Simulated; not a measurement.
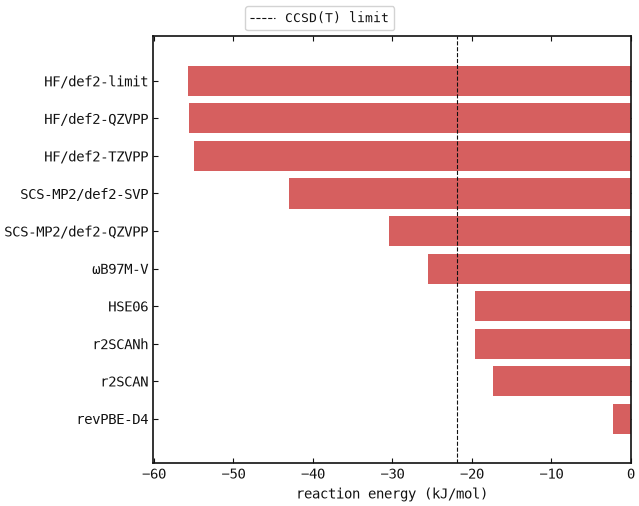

Electronic reaction energy of Si₂H₃Cl₂F (F[Si]([SiH3])(Cl)Cl) + H₂ ([H][H]) → SiHCl₂F (F[SiH](Cl)Cl) + SiH₄ ([SiH4]) (SMILES in brackets) at several levels (functionals in def2-TZVPP unless a basis is named), isolated molecules at PBE0-D4 triple-zeta geometries, minima by their frequencies, no zero-point or thermal terms. The line is frozen-core CCSD(T) at the basis limit (MP2 extrapolated from triple and quadruple zeta, plus CCSD(T) less MP2 in a smaller set). No dispersion term is added to HSE06, r2SCANh and r2SCAN. The distance of SCS-MP2/def2-SVP and SCS-MP2/def2-QZVPP to the limit includes basis error. The limit lies 5.0 kJ/mol from CCSD(T)/def2-TZVPP, so the line itself is uncertain by a part of that.

### What range do the values span, the line included?

From −55.7 kJ/mol (HF/def2-limit) to −2.2 kJ/mol (revPBE-D4).

### Give the values.

```tsv
level	kJ/mol	less CCSD(T) limit
HF/def2-limit	−55.7	−33.8
HF/def2-QZVPP	−55.6	−33.7
HF/def2-TZVPP	−55.0	−33.1
SCS-MP2/def2-SVP	−43.0	−21.1
SCS-MP2/def2-QZVPP	−30.4	−8.5
ωB97M-V	−25.5	−3.6
HSE06	−19.7	2.3
r2SCANh	−19.6	2.3
r2SCAN	−17.4	4.5
revPBE-D4	−2.2	19.7
CCSD(T) limit	−21.9	0.0
```
